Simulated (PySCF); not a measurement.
C₅H₄ClN (SMILES Clc1cccnc1)

The calculation's input:

```
{"job": {"kind": "uv", "xc": "PBE0", "basis": "def2-SVPD", "nstates": 6, "ntriplets": 2}, "charge": 0, "multiplicity": 1}
Cl     2.786837     0.933032    -0.092633
C      1.180090     0.304138    -0.040600
C      0.089958     1.162225    -0.012930
C     -1.177532     0.604691     0.028821
C     -1.291853    -0.777593     0.042283
N     -0.249285    -1.589617     0.015907
C      0.960810    -1.068816    -0.025322
H      0.234459     2.231839    -0.022950
H     -2.054898     1.232083     0.050682
H     -2.258247    -1.261299     0.076642
H      1.785084    -1.768011    -0.045864
```

Run with:

```sh
OMP_NUM_THREADS=1 python probes_run.py task.json out
```

Geometry: GFN2-xTB.

Level of theory: PySCF, PBE0/def2-SVPD, SCF density, gas phase.

Predict the electron density and electron localisation function between the atoms.

C–N (1.32 Å): ρ is about 2.5 e/Å³ halfway; the ELF peaks at about 0.90 between the atoms, as expected for a covalent bond.
C–C (1.39 Å): ρ is about 2.1 e/Å³ halfway; the ELF peaks at about 0.95 between the atoms; localised, covalent bonding.
C–Cl (1.73 Å): ρ is about 1.5 e/Å³ halfway; the ELF peaks at about 0.90 between the atoms; a shared electron pair.
C–H (1.08 Å): ρ is about 2 e/Å³ halfway; the ELF climbs to about 1 towards the hydrogen, as it does in any bond to H (a covalent bond by its length).

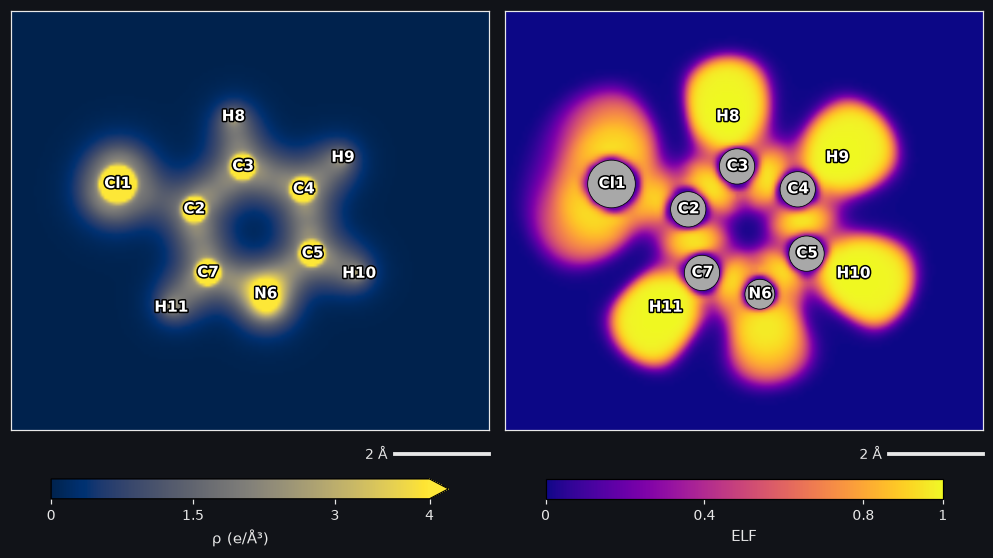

Computed electron density and electron localisation function on the molecular plane, in this order. Grey discs cover the atomic cores in the ELF map. 

Cost: the TDDFT PBE0/def2-SVPD run behind this (11 atoms in its input) took 22 s (wall time) on one thread of Arm Neoverse V2, with a peak memory of 0.73 GiB. The host was shared with other jobs.
